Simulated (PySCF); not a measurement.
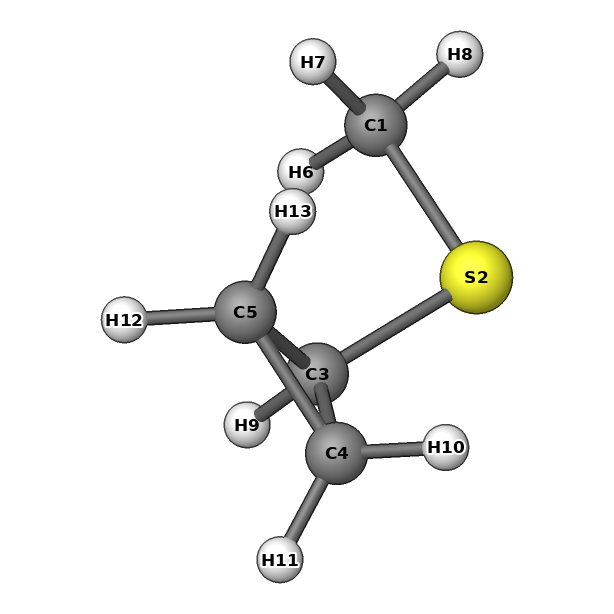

The questions are on isotropic NMR shieldings of the H atoms. Geometry: an end point of a reaction path computed with GFN2-xTB. Method: GIAO PBE0/pcSseg-1 NMR shielding, non-relativistic, gas phase (PySCF 2.14.0).

Give the isotropic NMR shieldings of the H atoms atom by atom.

```
atom  σ (ppm)
  H6    29.50
  H7    29.47
  H8    29.88
  H9    29.85
 H10    31.10
 H11    30.91
 H12    30.95
 H13    31.39
```

Timing: the PBE0/pcSseg-1 NMR shielding run behind this (13 atoms in its input) needed 13 s of wall time on one thread of Intel Xeon Platinum 8375C, with a peak memory of 0.65 GiB. The host was shared with other jobs.
